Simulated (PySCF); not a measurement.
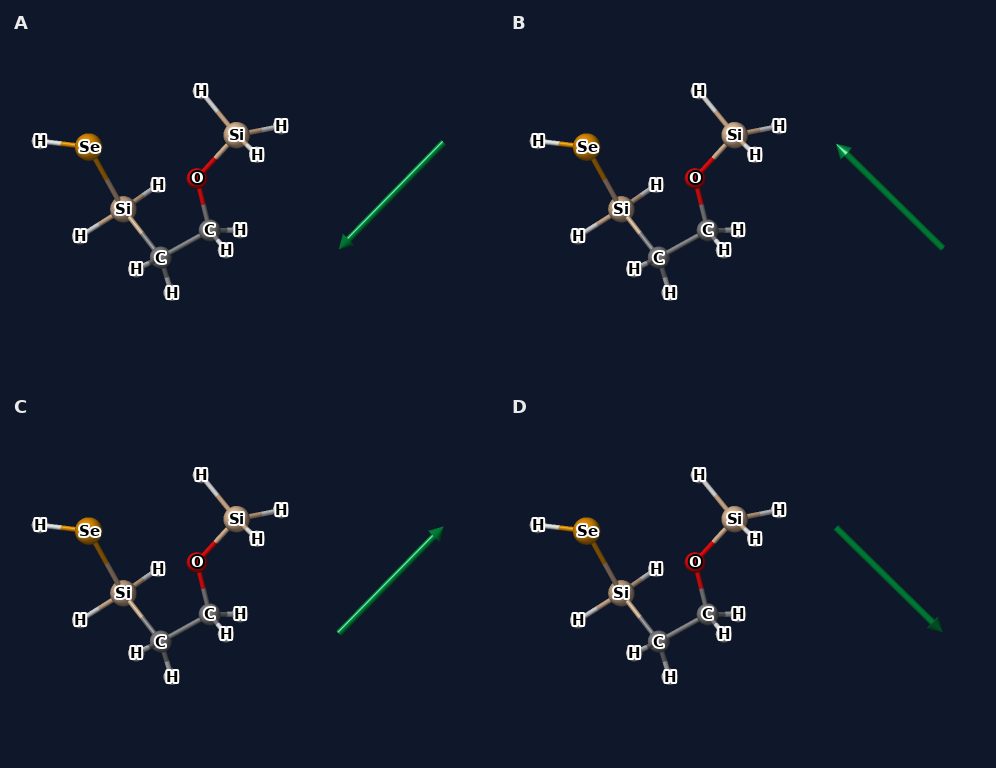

The same molecule four times, each with an arrow. Computed geometry: GFN2-xTB optimisation. No frequency run is at hand to confirm it as a minimum. Properties computed with B3LYP/pcJ-1 (pcSseg-1 on Se), gas phase (PySCF 2.14.0).

### Which arrow points along the dipole moment, from the negative to the positive end?

D. The dipole moment is 2.05 D.

The geometry is semi-empirical. Around Se, Si such bond lengths and angles can be off by a tenth of an ångström or more and by several degrees, and values that hang on the shape move with them.

The PySCF run behind this (16 atoms in its input) took 3.8 min (wall time) on one thread of Arm Neoverse N1, with a peak memory of 1.2 GiB. The host was shared with other jobs.
